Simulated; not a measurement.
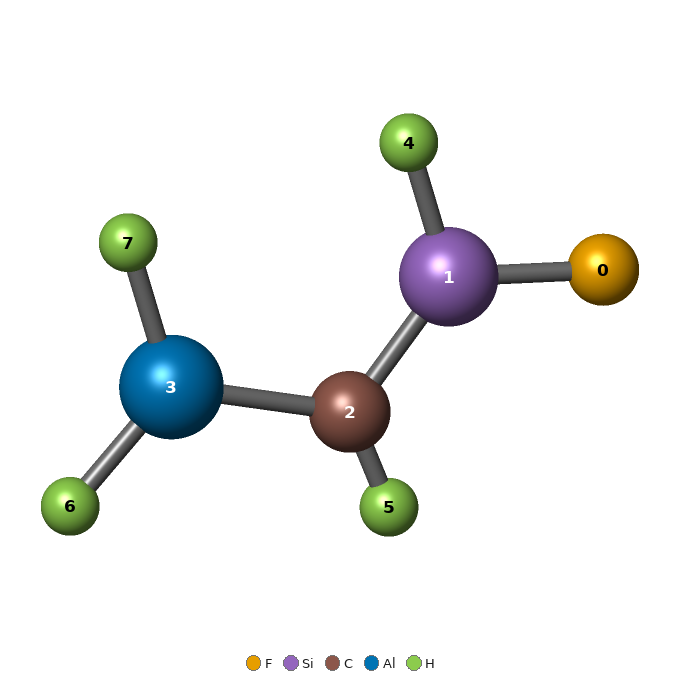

The picture shows the input geometry. Atoms are numbered from 0, in the order of the input.

Input:

```yaml
crystal:
  periodic: [false, false, false]
  atoms:
    - {symbol: F, position_ang: [-0.533065, 2.092454, 2.033906]}
    - {symbol: Si, position_ang: [-0.089467, 1.004834, 0.898764]}
    - {symbol: C, position_ang: [-1.065388, -0.222105, 0.209556]}
    - {symbol: Al, position_ang: [-0.234815, -1.342830, -1.111167]}
    - {symbol: H, position_ang: [1.336620, 1.275995, 0.566233]}
    - {symbol: H, position_ang: [-2.116027, -0.339928, 0.526136]}
    - {symbol: H, position_ang: [-1.050880, -2.521216, -1.821962]}
    - {symbol: H, position_ang: [1.301674, -1.053518, -1.470983]}
basis:
  gaussian: {orbitals: def2-TZVP}
hamiltonian: {xc: pbe0, dispersion: d4}
relax: {f_tol: 0.005, max_steps: 200}
```

Command:

```sh
dft run in.yaml --threads 2 --pin off --events-out ev --progress --plain --max-ram 4352MiB
```

Output (its end):

```
mean field -18285.33121193 eV, -671.9735277959 hartree, gradient 8.7e-6 eV, S^2 0.000000; 1 other end points of the search recorded, 0 dependent functions left out
the calculation of the forces begins
reference -18285.33124706 eV, -671.9735290869 hartree; 23, 23 occupied and 137, 137 virtual orbitals, 1059 factors
Total energy: -18285.47461232 eV, -671.9787976628 hartree
Atom 0 at    -0.495875     2.056301     1.987835 Å, force     0.000199    -0.000597    -0.000683 eV/Å
Atom 1 at    -0.097337     0.985200     0.884543 Å, force     0.001383     0.003243     0.002295 eV/Å
Atom 2 at    -1.081997    -0.215475     0.221223 Å, force    -0.003035    -0.003188    -0.001565 eV/Å
Atom 3 at    -0.238168    -1.315392    -1.085243 Å, force    -0.001053    -0.000559    -0.000002 eV/Å
Atom 4 at     1.310722     1.226416     0.532925 Å, force    -0.000251    -0.000474    -0.000263 eV/Å
Atom 5 at    -2.117126    -0.342996     0.523531 Å, force     0.001805     0.000124    -0.000573 eV/Å
Atom 6 at    -1.016736    -2.491839    -1.809223 Å, force     0.000088     0.001195     0.000948 eV/Å
Atom 7 at     1.285169    -1.008528    -1.425108 Å, force     0.000863     0.000256    -0.000157 eV/Å
Dipole moment:     0.081268     0.149094     0.098713 e Å
```

Cost: the PBE0-D4/def2-TZVP run behind this (8 atoms in its input) took 13 s (wall time) on 2 threads of AMD EPYC 9R45. The host was shared, so the time is rough. The program was a development build.
